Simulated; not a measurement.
# K on Al(110): the work function

The potential energy of an electron, averaged over planes parallel to the surface, for a clean slab of Al(110) and one with K on its upper face (PBE-D3(BJ)). Zero is each slab's Fermi level.

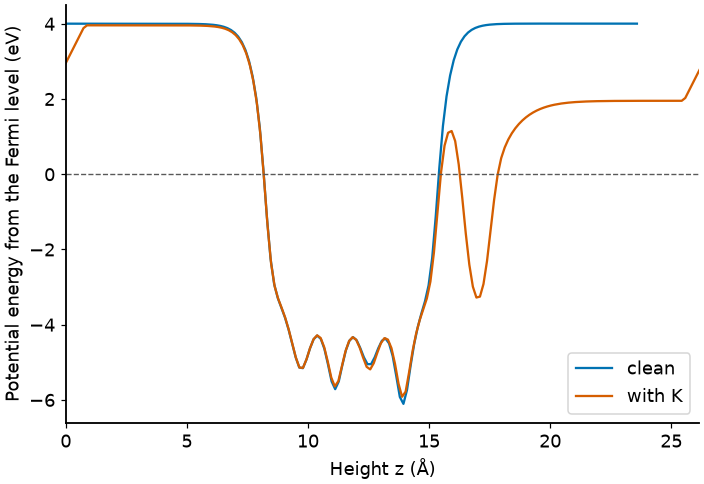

There is one K atom to 23.2 Å² of surface. K lowers the work function of the covered face from 4.00 to 1.95 eV; the bare lower face of the same slab stays at 3.96 eV. A drop means that the layer carries a dipole with its positive end outwards, of 0.26 e Å for each adsorbate. The slopes at the cell's edges are the counter-step of the dipole correction.

Unless a measurement is named, the values are calculated.

Measured cost of the runs behind these results (PBE-D3(BJ), cutoff 420 eV), all on 4 threads of Arm Neoverse V2, shared host:

| run | formula | atoms | k-mesh | wall time |
| --- | --- | --- | --- | --- |
| relaxation of atoms | Al | 5 | 8×10×1 | 6 s |
| relaxation of atoms and DOS | KAl10 | 22 | 4×5×1 | 1.9 min |
